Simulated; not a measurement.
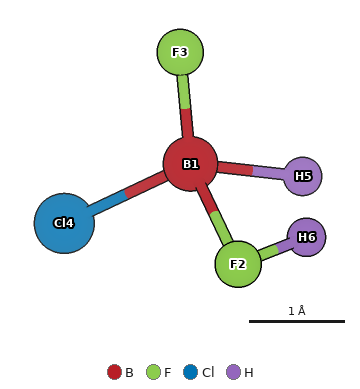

Fig. 1: The structure as given in the input (ball-and-stick view, seen at a tilt; atoms are numbered from 1 in the order of the input). Bond lengths as drawn: B–Cl 1.77 Å, B–F 1.31 to 1.57 Å, B–H 1.34 Å and F–H 1.14 Å.

# Molecular dynamics of BH2ClF2 (part 1 of 4)

BH2ClF2, computed with RHF/def2-SVP.

It belongs to a series of runs on one base structure; here: dynamics from the highest image of the converged band. Figures and captions count atoms from 1; the log counts them from 0 in places.

### The input
```yaml
crystal:
  periodic: [false, false, false]
  atoms:
    - { symbol: B, position_ang: [-0.066847, -0.278084, 0.006122] }
    - { symbol: F, position_ang: [-0.065114, 0.096157, 1.529922] }
    - { symbol: F, position_ang: [1.09937, 0.022526, -0.518913] }
    - { symbol: Cl, position_ang: [-1.562985, 0.226574, -0.800993] }
    - { symbol: H, position_ang: [-0.118154, -1.561912, 0.378813] }
    - { symbol: H, position_ang: [-0.095168, -1.010459, 1.269251] }
basis:
  gaussian: { orbitals: def2-SVP }
hamiltonian:
  xc: hf
md:
  timestep: 0.5
  n_steps: 200
  ensemble: nve
  temperature: 300.0
  initial_velocities: maxwell_boltzmann
  seed: 7237
```

Run as:
```bash
dft run input.yaml --threads 1 --pin off --max-ram 2048MiB --backend cpu --events-out ev --progress --plain --runs-dir out
```

### Log
```
Engine: dft, aarch64-unknown-linux-gnu
Functional definition: HF
  exchange = exact_x
  correlation = 0
726 factors; integrals over basis functions are off by at most 5.3e-4 eV
mean field evaluation 1: about -18608.6088 eV, gradient 3.1e1 eV
mean field evaluation 2: about -18608.7265 eV, gradient 3.1e1 eV
mean field evaluation 4: about -18610.8014 eV, gradient 2.3e0 eV
mean field evaluation 8: about -18610.8291 eV, gradient 1.7e-4 eV
mean field -18610.82907095 eV, -683.9353534842 hartree, gradient 2.5e-5 eV, S^2 0.000000; 0 other end points of the search recorded, 0 dependent functions left out
the calculation of the forces begins
reference -18610.82907095 eV, -683.9353534842 hartree; 21, 21 occupied and 49, 49 virtual orbitals, 726 factors
md step     0: t =     0.00 fs  T =   300.0 K  F+E_penalty+E_count = -18610.82907095 eV  E_kin = 0.155112 eV  conserved = -18610.67395895 eV  (34 SCF iters)
these checks for a lower state are left out or cut short: starts, cluster_reference, orbital_swaps, neighbouring_geometries, increment
726 factors; integrals over basis functions are off by at most 5.2e-4 eV
mean field evaluation 16: about -18610.8270 eV, gradient 9.1e-3 eV
mean field -18610.82696446 eV, -683.9352760723 hartree, gradient 2.6e-5 eV, S^2 0.000000; 0 other end points of the search recorded, 0 dependent functions left out
the calculation of the forces begins
reference -18610.82696446 eV, -683.9352760723 hartree; 21, 21 occupied and 49, 49 virtual orbitals, 726 factors
md step     1: t =     0.50 fs  T =   295.9 K  F+E_penalty+E_count = -18610.82696446 eV  E_kin = 0.153013 eV  conserved = -18610.67395097 eV  (37 SCF iters)
[... from here on the SCF iterations and repeated set-up lines of each step are left out, up to the last step ...]
md step     2: t =     1.00 fs  T =   284.0 K  F+E_penalty+E_count = -18610.82076221 eV  E_kin = 0.146849 eV  conserved = -18610.67391295 eV  (37 SCF iters)
md step     3: t =     1.50 fs  T =   265.4 K  F+E_penalty+E_count = -18610.81109046 eV  E_kin = 0.137240 eV  conserved = -18610.67385008 eV  (37 SCF iters)
md step     4: t =     2.00 fs  T =   242.1 K  F+E_penalty+E_count = -18610.79896608 eV  E_kin = 0.125196 eV  conserved = -18610.67377016 eV  (37 SCF iters)
md step     5: t =     2.50 fs  T =   216.6 K  F+E_penalty+E_count = -18610.78567498 eV  E_kin = 0.111993 eV  conserved = -18610.67368226 eV  (37 SCF iters)
md step     6: t =     3.00 fs  T =   191.5 K  F+E_penalty+E_count = -18610.77263277 eV  E_kin = 0.099039 eV  conserved = -18610.67359413 eV  (37 SCF iters)
md step     7: t =     3.50 fs  T =   169.7 K  F+E_penalty+E_count = -18610.76125440 eV  E_kin = 0.087742 eV  conserved = -18610.67351285 eV  (38 SCF iters)
md step     8: t =     4.00 fs  T =   153.6 K  F+E_penalty+E_count = -18610.75284493 eV  E_kin = 0.079402 eV  conserved = -18610.67344282 eV  (37 SCF iters)
md step     9: t =     4.50 fs  T =   145.3 K  F+E_penalty+E_count = -18610.74852947 eV  E_kin = 0.075144 eV  conserved = -18610.67338564 eV  (37 SCF iters)
md step    10: t =     5.00 fs  T =   146.8 K  F+E_penalty+E_count = -18610.74922842 eV  E_kin = 0.075888 eV  conserved = -18610.67333994 eV  (37 SCF iters)
md step    11: t =     5.50 fs  T =   159.3 K  F+E_penalty+E_count = -18610.75568150 eV  E_kin = 0.082380 eV  conserved = -18610.67330178 eV  (37 SCF iters)
md step    12: t =     6.00 fs  T =   184.2 K  F+E_penalty+E_count = -18610.76851618 eV  E_kin = 0.095250 eV  conserved = -18610.67326593 eV  (36 SCF iters)
md step    13: t =     6.50 fs  T =   222.6 K  F+E_penalty+E_count = -18610.78834332 eV  E_kin = 0.115115 eV  conserved = -18610.67322879 eV  (37 SCF iters)
md step    14: t =     7.00 fs  T =   275.9 K  F+E_penalty+E_count = -18610.81583881 eV  E_kin = 0.142645 eV  conserved = -18610.67319416 eV  (36 SCF iters)
md step    15: t =     7.50 fs  T =   345.3 K  F+E_penalty+E_count = -18610.85173019 eV  E_kin = 0.178547 eV  conserved = -18610.67318356 eV  (36 SCF iters)
md step    16: t =     8.00 fs  T =   431.9 K  F+E_penalty+E_count = -18610.89654962 eV  E_kin = 0.223300 eV  conserved = -18610.67324964 eV  (35 SCF iters)
md step    17: t =     8.50 fs  T =   534.8 K  F+E_penalty+E_count = -18610.94998166 eV  E_kin = 0.276499 eV  conserved = -18610.67348257 eV  (35 SCF iters)
md step    18: t =     9.00 fs  T =   649.4 K  F+E_penalty+E_count = -18611.00976561 eV  E_kin = 0.335787 eV  conserved = -18610.67397826 eV  (58 SCF iters)
md step    19: t =     9.50 fs  T =   765.9 K  F+E_penalty+E_count = -18611.07072589 eV  E_kin = 0.396023 eV  conserved = -18610.67470332 eV  (35 SCF iters)
md step    20: t =    10.00 fs  T =   871.7 K  F+E_penalty+E_count = -18611.12593287 eV  E_kin = 0.450690 eV  conserved = -18610.67524279 eV  (36 SCF iters)
md step    21: t =    10.50 fs  T =   964.1 K  F+E_penalty+E_count = -18611.17323262 eV  E_kin = 0.498491 eV  conserved = -18610.67474120 eV  (36 SCF iters)
md step    22: t =    11.00 fs  T =  1071.1 K  F+E_penalty+E_count = -18611.22659847 eV  E_kin = 0.553776 eV  conserved = -18610.67282212 eV  (36 SCF iters)
md step    23: t =    11.50 fs  T =  1251.5 K  F+E_penalty+E_count = -18611.31822066 eV  E_kin = 0.647068 eV  conserved = -18610.67115219 eV  (36 SCF iters)
md step    24: t =    12.00 fs  T =  1548.1 K  F+E_penalty+E_count = -18611.47264217 eV  E_kin = 0.800426 eV  conserved = -18610.67221583 eV  (36 SCF iters)
md step    25: t =    12.50 fs  T =  1930.4 K  F+E_penalty+E_count = -18611.67344724 eV  E_kin = 0.998078 eV  conserved = -18610.67536880 eV  (36 SCF iters)
md step    26: t =    13.00 fs  T =  2311.9 K  F+E_penalty+E_count = -18611.87294721 eV  E_kin = 1.195358 eV  conserved = -18610.67758880 eV  (36 SCF iters)
md step    27: t =    13.50 fs  T =  2625.1 K  F+E_penalty+E_count = -18612.03483349 eV  E_kin = 1.357269 eV  conserved = -18610.67756454 eV  (36 SCF iters)
md step    28: t =    14.00 fs  T =  2861.5 K  F+E_penalty+E_count = -18612.15563693 eV  E_kin = 1.479512 eV  conserved = -18610.67612472 eV  (37 SCF iters)
md step    29: t =    14.50 fs  T =  3056.6 K  F+E_penalty+E_count = -18612.25485047 eV  E_kin = 1.580369 eV  conserved = -18610.67448191 eV  (36 SCF iters)
md step    30: t =    15.00 fs  T =  3256.0 K  F+E_penalty+E_count = -18612.35685475 eV  E_kin = 1.683479 eV  conserved = -18610.67337535 eV  (36 SCF iters)
md step    31: t =    15.50 fs  T =  3492.1 K  F+E_penalty+E_count = -18612.47867078 eV  E_kin = 1.805548 eV  conserved = -18610.67312270 eV  (36 SCF iters)
md step    32: t =    16.00 fs  T =  3772.2 K  F+E_penalty+E_count = -18612.62420012 eV  E_kin = 1.950368 eV  conserved = -18610.67383230 eV  (36 SCF iters)
md step    33: t =    16.50 fs  T =  4074.8 K  F+E_penalty+E_count = -18612.78227416 eV  E_kin = 2.106823 eV  conserved = -18610.67545087 eV  (35 SCF iters)
md step    34: t =    17.00 fs  T =  4352.6 K  F+E_penalty+E_count = -18612.92802190 eV  E_kin = 2.250485 eV  conserved = -18610.67753714 eV  (35 SCF iters)
md step    35: t =    17.50 fs  T =  4549.1 K  F+E_penalty+E_count = -18613.03092444 eV  E_kin = 2.352060 eV  conserved = -18610.67886401 eV  (35 SCF iters)
md step    36: t =    18.00 fs  T =  4635.3 K  F+E_penalty+E_count = -18613.07431925 eV  E_kin = 2.396630 eV  conserved = -18610.67768900 eV  (35 SCF iters)
md step    37: t =    18.50 fs  T =  4651.8 K  F+E_penalty+E_count = -18613.07930005 eV  E_kin = 2.405182 eV  conserved = -18610.67411845 eV  (36 SCF iters)
md step    38: t =    19.00 fs  T =  4693.0 K  F+E_penalty+E_count = -18613.09858555 eV  E_kin = 2.426448 eV  conserved = -18610.67213768 eV  (36 SCF iters)
md step    39: t =    19.50 fs  T =  4807.3 K  F+E_penalty+E_count = -18613.16006830 eV  E_kin = 2.485563 eV  conserved = -18610.67450554 eV  (37 SCF iters)
md step    40: t =    20.00 fs  T =  4937.5 K  F+E_penalty+E_count = -18613.23074192 eV  E_kin = 2.552881 eV  conserved = -18610.67786131 eV  (37 SCF iters)
md step    41: t =    20.50 fs  T =  4994.6 K  F+E_penalty+E_count = -18613.26099795 eV  E_kin = 2.582415 eV  conserved = -18610.67858339 eV  (36 SCF iters)
md step    42: t =    21.00 fs  T =  4951.2 K  F+E_penalty+E_count = -18613.23692796 eV  E_kin = 2.559974 eV  conserved = -18610.67695362 eV  (36 SCF iters)
md step    43: t =    21.50 fs  T =  4846.9 K  F+E_penalty+E_count = -18613.18073538 eV  E_kin = 2.506027 eV  conserved = -18610.67470860 eV  (36 SCF iters)
md step    44: t =    22.00 fs  T =  4745.0 K  F+E_penalty+E_count = -18613.12629352 eV  E_kin = 2.453331 eV  conserved = -18610.67296264 eV  (36 SCF iters)
md step    45: t =    22.50 fs  T =  4697.8 K  F+E_penalty+E_count = -18613.10105797 eV  E_kin = 2.428932 eV  conserved = -18610.67212580 eV  (37 SCF iters)
md step    46: t =    23.00 fs  T =  4731.3 K  F+E_penalty+E_count = -18613.11855639 eV  E_kin = 2.446292 eV  conserved = -18610.67226458 eV  (37 SCF iters)
md step    47: t =    23.50 fs  T =  4841.1 K  F+E_penalty+E_count = -18613.17642772 eV  E_kin = 2.503039 eV  conserved = -18610.67338889 eV  (37 SCF iters)
md step    48: t =    24.00 fs  T =  4992.5 K  F+E_penalty+E_count = -18613.25663392 eV  E_kin = 2.581313 eV  conserved = -18610.67532066 eV  (36 SCF iters)
md step    49: t =    24.50 fs  T =  5129.0 K  F+E_penalty+E_count = -18613.32926740 eV  E_kin = 2.651912 eV  conserved = -18610.67735573 eV  (36 SCF iters)
md step    50: t =    25.00 fs  T =  5196.4 K  F+E_penalty+E_count = -18613.36472004 eV  E_kin = 2.686736 eV  conserved = -18610.67798404 eV  (37 SCF iters)
md step    51: t =    25.50 fs  T =  5184.6 K  F+E_penalty+E_count = -18613.35652092 eV  E_kin = 2.680668 eV  conserved = -18610.67585301 eV  (36 SCF iters)
md step    52: t =    26.00 fs  T =  5155.1 K  F+E_penalty+E_count = -18613.33797978 eV  E_kin = 2.665404 eV  conserved = -18610.67257570 eV  (37 SCF iters)
md step    53: t =    26.50 fs  T =  5189.4 K  F+E_penalty+E_count = -18613.35557582 eV  E_kin = 2.683107 eV  conserved = -18610.67246874 eV  (37 SCF iters)
md step    54: t =    27.00 fs  T =  5288.5 K  F+E_penalty+E_count = -18613.41026742 eV  E_kin = 2.734373 eV  conserved = -18610.67589451 eV  (37 SCF iters)
md step    55: t =    27.50 fs  T =  5365.5 K  F+E_penalty+E_count = -18613.45278946 eV  E_kin = 2.774194 eV  conserved = -18610.67859519 eV  (36 SCF iters)
md step    56: t =    28.00 fs  T =  5343.1 K  F+E_penalty+E_count = -18613.44108444 eV  E_kin = 2.762618 eV  conserved = -18610.67846669 eV  (37 SCF iters)
md step    57: t =    28.50 fs  T =  5215.9 K  F+E_penalty+E_count = -18613.37345844 eV  E_kin = 2.696815 eV  conserved = -18610.67664296 eV  (36 SCF iters)
md step    58: t =    29.00 fs  T =  5030.4 K  F+E_penalty+E_count = -18613.27558581 eV  E_kin = 2.600914 eV  conserved = -18610.67467168 eV  (36 SCF iters)
md step    59: t =    29.50 fs  T =  4843.3 K  F+E_penalty+E_count = -18613.17749465 eV  E_kin = 2.504171 eV  conserved = -18610.67332333 eV  (38 SCF iters)
md step    60: t =    30.00 fs  T =  4695.2 K  F+E_penalty+E_count = -18613.10042436 eV  E_kin = 2.427618 eV  conserved = -18610.67280634 eV  (37 SCF iters)
md step    61: t =    30.50 fs  T =  4601.6 K  F+E_penalty+E_count = -18613.05239584 eV  E_kin = 2.379224 eV  conserved = -18610.67317230 eV  (37 SCF iters)
md step    62: t =    31.00 fs  T =  4550.8 K  F+E_penalty+E_count = -18613.02732628 eV  E_kin = 2.352955 eV  conserved = -18610.67437146 eV  (37 SCF iters)
md step    63: t =    31.50 fs  T =  4506.6 K  F+E_penalty+E_count = -18613.00620268 eV  E_kin = 2.330093 eV  conserved = -18610.67610991 eV  (37 SCF iters)
md step    64: t =    32.00 fs  T =  4420.1 K  F+E_penalty+E_count = -18612.96282699 eV  E_kin = 2.285379 eV  conserved = -18610.67744797 eV  (37 SCF iters)
md step    65: t =    32.50 fs  T =  4260.0 K  F+E_penalty+E_count = -18612.87934119 eV  E_kin = 2.202578 eV  conserved = -18610.67676340 eV  (36 SCF iters)
md step    66: t =    33.00 fs  T =  4053.9 K  F+E_penalty+E_count = -18612.76948729 eV  E_kin = 2.096030 eV  conserved = -18610.67345709 eV  (38 SCF iters)
md step    67: t =    33.50 fs  T =  3892.5 K  F+E_penalty+E_count = -18612.68315915 eV  E_kin = 2.012601 eV  conserved = -18610.67055855 eV  (38 SCF iters)
md step    68: t =    34.00 fs  T =  3848.2 K  F+E_penalty+E_count = -18612.66148872 eV  E_kin = 1.989675 eV  conserved = -18610.67181338 eV  (28 SCF iters)
md step    69: t =    34.50 fs  T =  3890.7 K  F+E_penalty+E_count = -18612.68704179 eV  E_kin = 2.011652 eV  conserved = -18610.67538930 eV  (38 SCF iters)
md step    70: t =    35.00 fs  T =  3927.5 K  F+E_penalty+E_count = -18612.70780099 eV  E_kin = 2.030676 eV  conserved = -18610.67712530 eV  (37 SCF iters)
md step    71: t =    35.50 fs  T =  3904.6 K  F+E_penalty+E_count = -18612.69514306 eV  E_kin = 2.018849 eV  conserved = -18610.67629412 eV  (37 SCF iters)
md step    72: t =    36.00 fs  T =  3837.4 K  F+E_penalty+E_count = -18612.65851237 eV  E_kin = 1.984074 eV  conserved = -18610.67443854 eV  (38 SCF iters)
md step    73: t =    36.50 fs  T =  3775.8 K  F+E_penalty+E_count = -18612.62505981 eV  E_kin = 1.952215 eV  conserved = -18610.67284440 eV  (38 SCF iters)
md step    74: t =    37.00 fs  T =  3766.7 K  F+E_penalty+E_count = -18612.61957510 eV  E_kin = 1.947550 eV  conserved = -18610.67202513 eV  (28 SCF iters)
md step    75: t =    37.50 fs  T =  3835.5 K  F+E_penalty+E_count = -18612.65521856 eV  E_kin = 1.983127 eV  conserved = -18610.67209111 eV  (38 SCF iters)
md step    76: t =    38.00 fs  T =  3980.2 K  F+E_penalty+E_count = -18612.73096686 eV  E_kin = 2.057924 eV  conserved = -18610.67304240 eV  (38 SCF iters)
md step    77: t =    38.50 fs  T =  4171.5 K  F+E_penalty+E_count = -18612.83158601 eV  E_kin = 2.156807 eV  conserved = -18610.67477925 eV  (38 SCF iters)
md step    78: t =    39.00 fs  T =  4357.8 K  F+E_penalty+E_count = -18612.92998051 eV  E_kin = 2.253154 eV  conserved = -18610.67682604 eV  (38 SCF iters)
md step    79: t =    39.50 fs  T =  4483.1 K  F+E_penalty+E_count = -18612.99588561 eV  E_kin = 2.317937 eV  conserved = -18610.67794836 eV  (37 SCF iters)
md step    80: t =    40.00 fs  T =  4523.4 K  F+E_penalty+E_count = -18613.01531854 eV  E_kin = 2.338762 eV  conserved = -18610.67655624 eV  (37 SCF iters)
md step    81: t =    40.50 fs  T =  4523.5 K  F+E_penalty+E_count = -18613.01194335 eV  E_kin = 2.338830 eV  conserved = -18610.67311320 eV  (36 SCF iters)
md step    82: t =    41.00 fs  T =  4573.1 K  F+E_penalty+E_count = -18613.03611159 eV  E_kin = 2.364473 eV  conserved = -18610.67163864 eV  (37 SCF iters)
md step    83: t =    41.50 fs  T =  4707.7 K  F+E_penalty+E_count = -18613.10841790 eV  E_kin = 2.434076 eV  conserved = -18610.67434176 eV  (36 SCF iters)
md step    84: t =    42.00 fs  T =  4860.5 K  F+E_penalty+E_count = -18613.19075531 eV  E_kin = 2.513051 eV  conserved = -18610.67770424 eV  (36 SCF iters)
md step    85: t =    42.50 fs  T =  4940.6 K  F+E_penalty+E_count = -18613.23294854 eV  E_kin = 2.554504 eV  conserved = -18610.67844413 eV  (36 SCF iters)
md step    86: t =    43.00 fs  T =  4919.9 K  F+E_penalty+E_count = -18613.22075983 eV  E_kin = 2.543794 eV  conserved = -18610.67696620 eV  (36 SCF iters)
md step    87: t =    43.50 fs  T =  4833.9 K  F+E_penalty+E_count = -18613.17424498 eV  E_kin = 2.499339 eV  conserved = -18610.67490627 eV  (36 SCF iters)
md step    88: t =    44.00 fs  T =  4740.9 K  F+E_penalty+E_count = -18613.12453634 eV  E_kin = 2.451256 eV  conserved = -18610.67328006 eV  (36 SCF iters)
md step    89: t =    44.50 fs  T =  4689.8 K  F+E_penalty+E_count = -18613.09724203 eV  E_kin = 2.424798 eV  conserved = -18610.67244391 eV  (36 SCF iters)
md step    90: t =    45.00 fs  T =  4706.0 K  F+E_penalty+E_count = -18613.10567753 eV  E_kin = 2.433186 eV  conserved = -18610.67249133 eV  (36 SCF iters)
md step    91: t =    45.50 fs  T =  4787.7 K  F+E_penalty+E_count = -18613.14886011 eV  E_kin = 2.475415 eV  conserved = -18610.67344547 eV  (36 SCF iters)
md step    92: t =    46.00 fs  T =  4905.4 K  F+E_penalty+E_count = -18613.21143649 eV  E_kin = 2.536279 eV  conserved = -18610.67515794 eV  (58 SCF iters)
md step    93: t =    46.50 fs  T =  5009.5 K  F+E_penalty+E_count = -18613.26705487 eV  E_kin = 2.590110 eV  conserved = -18610.67694451 eV  (36 SCF iters)
md step    94: t =    47.00 fs  T =  5053.6 K  F+E_penalty+E_count = -18613.29022682 eV  E_kin = 2.612914 eV  conserved = -18610.67731304 eV  (36 SCF iters)
md step    95: t =    47.50 fs  T =  5035.9 K  F+E_penalty+E_count = -18613.27875153 eV  E_kin = 2.603750 eV  conserved = -18610.67500128 eV  (36 SCF iters)
md step    96: t =    48.00 fs  T =  5022.9 K  F+E_penalty+E_count = -18613.26885389 eV  E_kin = 2.597063 eV  conserved = -18610.67179131 eV  (36 SCF iters)
md step    97: t =    48.50 fs  T =  5095.0 K  F+E_penalty+E_count = -18613.30627899 eV  E_kin = 2.634318 eV  conserved = -18610.67196098 eV  (37 SCF iters)
md step    98: t =    49.00 fs  T =  5246.6 K  F+E_penalty+E_count = -18613.38829355 eV  E_kin = 2.712716 eV  conserved = -18610.67557787 eV  (36 SCF iters)
md step    99: t =    49.50 fs  T =  5385.6 K  F+E_penalty+E_count = -18613.46287459 eV  E_kin = 2.784552 eV  conserved = -18610.67832284 eV  (37 SCF iters)
md step   100: t =    50.00 fs  T =  5432.8 K  F+E_penalty+E_count = -18613.48722201 eV  E_kin = 2.808982 eV  conserved = -18610.67824051 eV  (37 SCF iters)
md step   101: t =    50.50 fs  T =  5381.6 K  F+E_penalty+E_count = -18613.45902924 eV  E_kin = 2.782505 eV  conserved = -18610.67652419 eV  (37 SCF iters)
md step   102: t =    51.00 fs  T =  5275.8 K  F+E_penalty+E_count = -18613.40249368 eV  E_kin = 2.727800 eV  conserved = -18610.67469378 eV  (37 SCF iters)
md step   103: t =    51.50 fs  T =  5168.1 K  F+E_penalty+E_count = -18613.34558603 eV  E_kin = 2.672096 eV  conserved = -18610.67349019 eV  (37 SCF iters)
md step   104: t =    52.00 fs  T =  5094.8 K  F+E_penalty+E_count = -18613.30735954 eV  E_kin = 2.634240 eV  conserved = -18610.67311995 eV  (37 SCF iters)
md step   105: t =    52.50 fs  T =  5067.5 K  F+E_penalty+E_count = -18613.29369073 eV  E_kin = 2.620077 eV  conserved = -18610.67361352 eV  (37 SCF iters)
md step   106: t =    53.00 fs  T =  5070.4 K  F+E_penalty+E_count = -18613.29652272 eV  E_kin = 2.621598 eV  conserved = -18610.67492492 eV  (37 SCF iters)
md step   107: t =    53.50 fs  T =  5064.2 K  F+E_penalty+E_count = -18613.29512589 eV  E_kin = 2.618386 eV  conserved = -18610.67674025 eV  (37 SCF iters)
md step   108: t =    54.00 fs  T =  4997.9 K  F+E_penalty+E_count = -18613.26219309 eV  E_kin = 2.584112 eV  conserved = -18610.67808108 eV  (36 SCF iters)
```

The run behind this (6 atoms in its input) took 2 min on one thread of Arm Neoverse V2, with a peak memory of 0.11 GiB. The host was shared, so the time is rough. The program was a development build.
